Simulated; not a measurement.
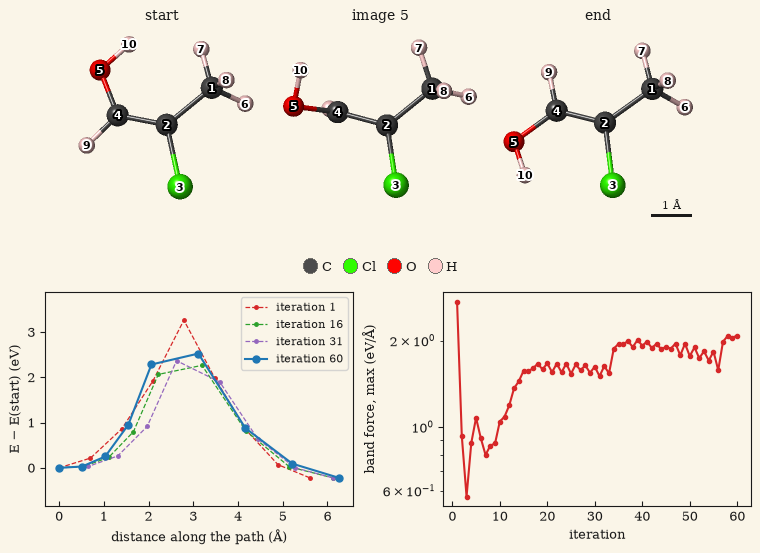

NEB run on C3H5ClO. Images are numbered from 0 (start) to 8 (end). The plot follows the band through its iterations. A ball-and-stick model, seen at a tilt.

These are results of RKS LDA/6-31G* in the program, not measurements.

Input
```yaml
crystal:
  periodic: [false, false, false]
  atoms:
    - { symbol: C, position_ang: [-0.9091, 0.48064, 0.629165] }
    - { symbol: C, position_ang: [-0.084109, 0.268919, -0.58154] }
    - { symbol: Cl, position_ang: [-0.598333, 1.15814, -1.986999] }
    - { symbol: C, position_ang: [0.994962, -0.522012, -0.694011] }
    - { symbol: O, position_ang: [1.537078, -1.279837, 0.28006] }
    - { symbol: H, position_ang: [-1.963499, 0.189833, 0.456556] }
    - { symbol: H, position_ang: [-0.545924, -0.113177, 1.492998] }
    - { symbol: H, position_ang: [-0.907076, 1.543063, 0.941159] }
    - { symbol: H, position_ang: [1.544248, -0.614685, -1.638736] }
    - { symbol: H, position_ang: [1.014854, -1.161986, 1.104248] }
basis:
  gaussian: { orbitals: "6-31G*" }
hamiltonian:
  xc: lda
neb:
  order_check: false
  images: 7
  f_tol: 0.05
  max_iterations: 60
  initial_path: idpp
  final_atoms:
    - { symbol: C, position_ang: [-1.09181062, 0.58315417, 0.73266973] }
    - { symbol: C, position_ang: [-0.06959917, 0.13778236, -0.23215325] }
    - { symbol: Cl, position_ang: [-0.18099565, 0.80038273, -1.85245787] }
    - { symbol: C, position_ang: [0.93708937, -0.72035006, -0.00317572] }
    - { symbol: O, position_ang: [1.86099148, -1.1180393, -0.88725235] }
    - { symbol: H, position_ang: [-2.11591433, 0.32332312, 0.39989546] }
    - { symbol: H, position_ang: [-0.91641088, 0.0957315, 1.70960654] }
    - { symbol: H, position_ang: [-1.06496311, 1.67963781, 0.88803612] }
    - { symbol: H, position_ang: [1.06655825, -1.17336546, 0.98841227] }
    - { symbol: H, position_ang: [1.65815566, -0.65935887, -1.74068094] }
```

Run as
```bash
dft run input.yaml --threads 1 --pin off --max-ram 2048MiB --backend cpu --events-out ev --progress --plain --runs-dir out
```

Q: How did the profile develop, and is the result final?

A: The result isn't final. The band hadn't converged when the run stopped after 60 iterations. The largest component of the band force went from 2.7 to 2.1 eV/Å. The barrier read from it is provisional: over the last two iterations the highest image moved from 2.64 eV to 2.53 eV. The first iteration put the highest image at 3.26 eV. Forward barrier 2.53 eV, backward barrier 2.75 eV, with image 5 at the top; the reaction energy is −0.22 eV.

The run took 12 min on 1 thread of Arm Neoverse V2, on a shared host, peak memory 0.17 GiB.
